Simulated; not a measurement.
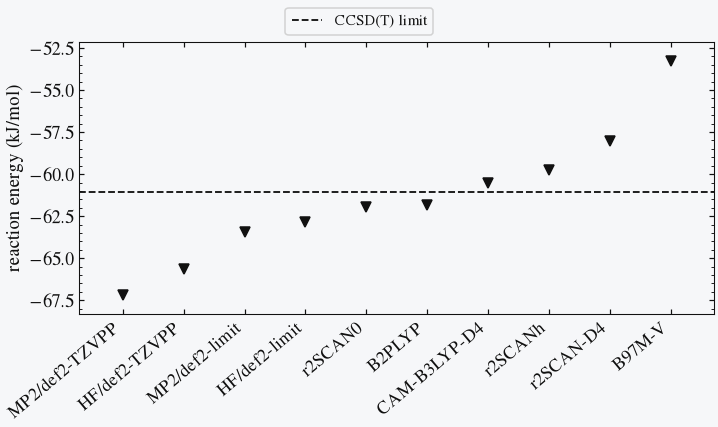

Electronic reaction energy of SiN₄H₈ (N[Si](N)(N)N) + SnNH₂Cl₂F ([NH2][Sn]([F])([Cl])[Cl]) → SiN₃H₆F (N[Si](N)(N)F) + SnN₂H₄Cl₂ ([NH2][Sn]([NH2])([Cl])[Cl]) (SMILES in brackets) at several levels (functionals in def2-TZVPP unless a basis is named), isolated molecules at PBE0-D4 triple-zeta geometries, minima by their frequencies, no zero-point or thermal terms. The line is frozen-core CCSD(T) at the basis limit (MP2 extrapolated from triple and quadruple zeta, plus CCSD(T) less MP2 in a smaller set). B2PLYP holds a correlation term that converges slowly with the basis, so part of the distance to the limit is basis error. No dispersion term is added to r2SCAN0, B2PLYP and r2SCANh. The distance of MP2/def2-TZVPP to the limit includes basis error. Core potentials past Kr.

**Which level comes closest to the line (CCSD(T) limit), and which misses most?**

Closest CAM-B3LYP-D4 (−60.5 kJ/mol), against −61.0 kJ/mol; farthest B97M-V (−53.3 kJ/mol).

**What do zero-point energy and temperature add?**

Zero-point change −2.1 kJ/mol; at 298.15 K and 1 bar the CCSD(T) limit plus thermal terms gives an enthalpy of reaction of −61.2 and a free energy of −66.3 kJ/mol (harmonic PBE0-D4 modes, ideal gas).

Caveats: outer-core shells are correlated without core-valence functions, which makes the correlated values less sure; spin-orbit coupling is left out, and with Sn it can shift these values.
